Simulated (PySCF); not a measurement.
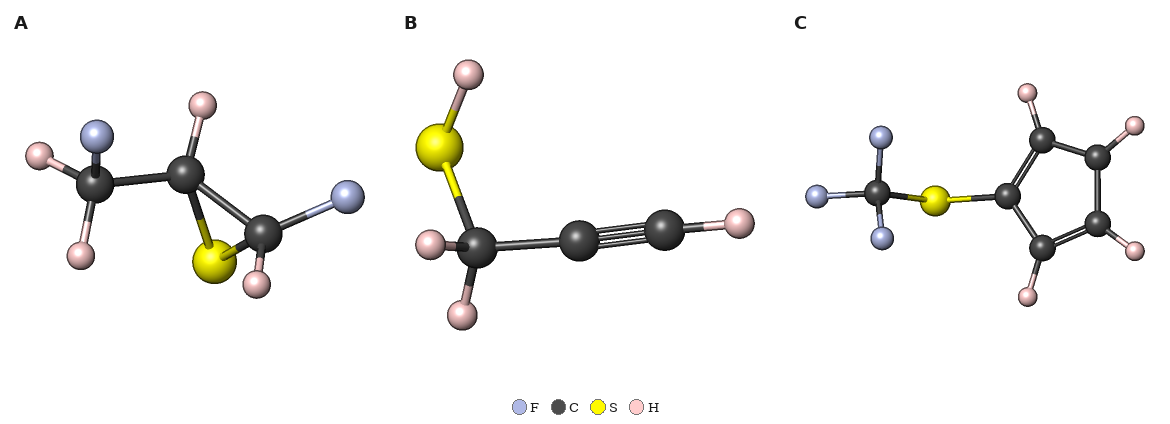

(Drawn from a calculation with PySCF.)

> Which panel belongs to which SMILES?
(1) C#CCS
(2) FC[C@@H]1S[C@H]1F
(3) FC(F)(F)Sc1cc[cH-]c1

A is (2), B is (1), C is (3).

Timing: 3 timed runs behind this (inputs of 8 to 14 atoms) took 6 to 53 s of wall time each, on one thread (processor not recorded).
